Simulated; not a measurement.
## How methods differ on C2HBF2 (SMILES C#CB(F)F)

C2HBF2: 6 atoms, total charge 0, spin state singlet. SMILES: `C#CB(F)F`. Geometry: optimised at B3LYP/def2-SVP.

```xyz
6

C    -0.8901    0.4542    1.2623
C    -0.2182    0.1063    0.3106
B     0.6260   -0.3313   -0.8841
F     0.1587   -1.1842   -1.7764
F     1.8499    0.1294   -1.0626
H    -1.4843    0.7617    2.1041
```

Quantity: the dissociation energy of the H6–C1 bond into doublet H and doublet C2BF2 (shapes relaxed at B3LYP/def2-SVP, no zero-point term), in eV. The values are calculated.

```json
{"level": "HF/def2-SVP", "kind": "Hartree–Fock", "program": "unnamed code", "value (eV)": "4.57", "CPU time (all runs)": "3.6 s"}
{"level": "SVWN5/def2-SVP", "kind": "LDA", "program": "unnamed code", "value (eV)": "6.47", "CPU time (all runs)": "2.1 s"}
{"level": "PBE/def2-SVP", "kind": "GGA", "program": "unnamed code", "value (eV)": "5.90", "CPU time (all runs)": "5.3 s"}
{"level": "r2SCAN/def2-SVP", "kind": "meta-GGA", "program": "unnamed code", "value (eV)": "5.82", "CPU time (all runs)": "8.7 s"}
{"level": "B3LYP/def2-SVP", "kind": "global hybrid", "program": "unnamed code", "value (eV)": "6.01", "CPU time (all runs)": "5.7 s"}
{"level": "CAM-B3LYP/def2-SVP", "kind": "range-separated hybrid", "program": "unnamed code", "value (eV)": "6.05", "CPU time (all runs)": "8 s"}
{"level": "B2PLYP/def2-SVP", "kind": "double hybrid", "program": "unnamed code", "value (eV)": "5.98", "CPU time (all runs)": "7.1 s"}
{"level": "RPA@PBE/def2-SVP", "kind": "RPA", "program": "unnamed code", "value (eV)": "5.75", "CPU time (all runs)": "9.9 s"}
```

The values span 4.57 to 6.47 eV. Spin contamination of the reference (⟨S²⟩ at least 0.1 too high) touches HF/def2-SVP. Hartree–Fock misses the correlation of the electron pair that is broken and comes out low. Measured bond enthalpies also hold zero-point and thermal terms, a few tenths of an eV less. CPU times are rough (shared hosts): they show what a rung costs within a factor of a few.

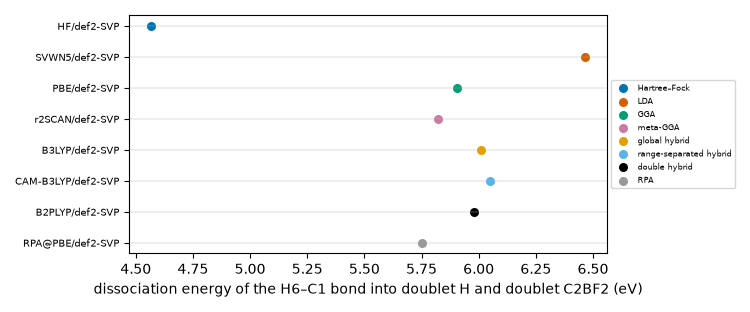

The values of the table, level by level.

Hardware for the timed runs behind this: one thread of AMD EPYC 7R43 (Zen 3). The machines were shared with other jobs. The program was a development build.
